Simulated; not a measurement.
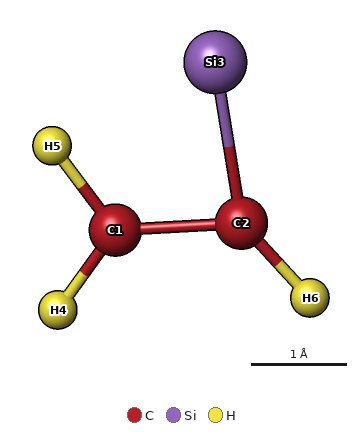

Figure 1. The structure (ball-and-stick view, seen at a tilt; atoms are numbered from 1 in the order of the input). Bond lengths as drawn: C–C 1.34 Å, C–H 1.08 to 1.13 Å and C–Si 1.79 Å.

**What a change does: single-point calculation on C₂H₃Si**

System: C₂H₃Si, charge +1.
Method of run A: RKS PBE-D4/def2-TZVPP.

The geometry comes from this level: PBE0-D4/def2-TZVP. Text and figures count atoms from 1; the logs count them from 0 in places.

Input file, run A:
```yaml
crystal:
  periodic: [false, false, false]
  atoms:
    - {symbol: C, position_ang: [-0.405763, 0.334613, -0.230944]}
    - {symbol: C, position_ang: [0.235642, -0.525936, 0.572263]}
    - {symbol: Si, position_ang: [1.657022, -0.281410, -0.490630]}
    - {symbol: H, position_ang: [-1.432448, 0.695795, -0.173742]}
    - {symbol: H, position_ang: [0.112657, 0.802119, -1.118569]}
    - {symbol: H, position_ang: [-0.167111, -1.025181, 1.441612]}
basis:
  gaussian: {orbitals: def2-TZVPP}
total_charge: 1
hamiltonian: {xc: pbe, dispersion: d4}
```

Command:
```bash
dft run in.yaml --threads 2 --pin off --events-out ev --progress --plain --max-ram 4352MiB
```

Hardware: 2 threads of Arm Neoverse V1, 23 GiB of memory available, shared host.

Output (run A):
```
Functional definition: PBE
  parameter kappa = 0.804
  parameter beta = 0.06672455060314922
  exchange = pbe_x(kappa = kappa, mu = beta*pi^2/3)
  correlation = pbe_c(beta = beta)
825 factors; their error is unknown
mean field evaluation 1: about -9913.3149 eV, gradient 1.4e2 eV
mean field evaluation 2: about -9386.0422 eV, gradient 3.2e2 eV
mean field evaluation 4: about -9983.2815 eV, gradient 2.0e1 eV
mean field evaluation 8: about -9984.5852 eV, gradient 1.5e-1 eV
mean field evaluation 16: about -9984.5589 eV, gradient 3.6e-4 eV
mean field -9984.55885950 eV, -366.9257703097 hartree, gradient 1.2e-5 eV, S^2 0.000000; 0 other end points of the search recorded, 0 dependent functions left out
reference -9984.55889325 eV, -366.9257715500 hartree; 14, 14 occupied and 132, 132 virtual orbitals, 825 factors
Total energy: -9984.64502436 eV, -366.9289368097 hartree
```

The input of run B differs as follows (lines with − go, lines with + come):
```diff
-    - {symbol: C, position_ang: [-0.405763, 0.334613, -0.230944]}
-    - {symbol: C, position_ang: [0.235642, -0.525936, 0.572263]}
-    - {symbol: Si, position_ang: [1.657022, -0.281410, -0.490630]}
-    - {symbol: H, position_ang: [-1.432448, 0.695795, -0.173742]}
-    - {symbol: H, position_ang: [0.112657, 0.802119, -1.118569]}
-    - {symbol: H, position_ang: [-0.167111, -1.025181, 1.441612]}
+    - {symbol: C, position_ang: [-0.405791, 0.334620, -0.230673]}
+    - {symbol: C, position_ang: [0.235765, -0.525801, 0.572496]}
+    - {symbol: Si, position_ang: [1.656771, -0.281046, -0.490946]}
+    - {symbol: H, position_ang: [-1.432451, 0.695953, -0.173888]}
+    - {symbol: H, position_ang: [0.112629, 0.801810, -1.118538]}
+    - {symbol: H, position_ang: [-0.166924, -1.025534, 1.441550]}
```

What does this change do to the results?

The energy is the same within 0.01 kcal/mol.

Output (run B):
```
Functional definition: PBE
  parameter kappa = 0.804
  parameter beta = 0.06672455060314922
  exchange = pbe_x(kappa = kappa, mu = beta*pi^2/3)
  correlation = pbe_c(beta = beta)
825 factors; their error is unknown
mean field evaluation 1: about -9913.3156 eV, gradient 1.4e2 eV
mean field evaluation 2: about -9386.0317 eV, gradient 3.2e2 eV
mean field evaluation 4: about -9983.2803 eV, gradient 2.0e1 eV
mean field evaluation 8: about -9984.5852 eV, gradient 1.5e-1 eV
mean field evaluation 16: about -9984.5589 eV, gradient 3.6e-4 eV
mean field -9984.55886585 eV, -366.9257705431 hartree, gradient 4.1e-5 eV, S^2 0.000000; 0 other end points of the search recorded, 0 dependent functions left out
reference -9984.55889960 eV, -366.9257717834 hartree; 14, 14 occupied and 132, 132 virtual orbitals, 825 factors
Total energy: -9984.64502878 eV, -366.9289369721 hartree
```

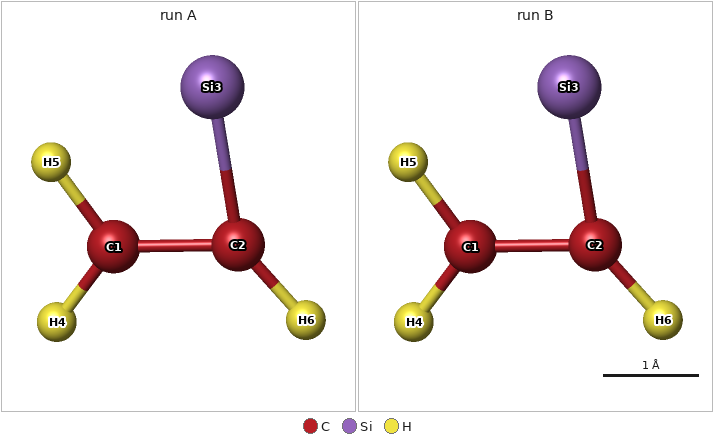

Figure 2. The two input geometries at one scale (ball-and-stick view, seen at a tilt). No atom moves by more than 0.005 Å after the best rigid fit.

The two runs side by side:

| quantity | run A | run B |
| --- | --- | --- |
| outcome | converged | converged |
| total energy (hartree) | −366.928937 | −366.928937 |
| basis functions | 146 | 146 |
| wall time (shared host) | 1.2 s | 1.3 s |
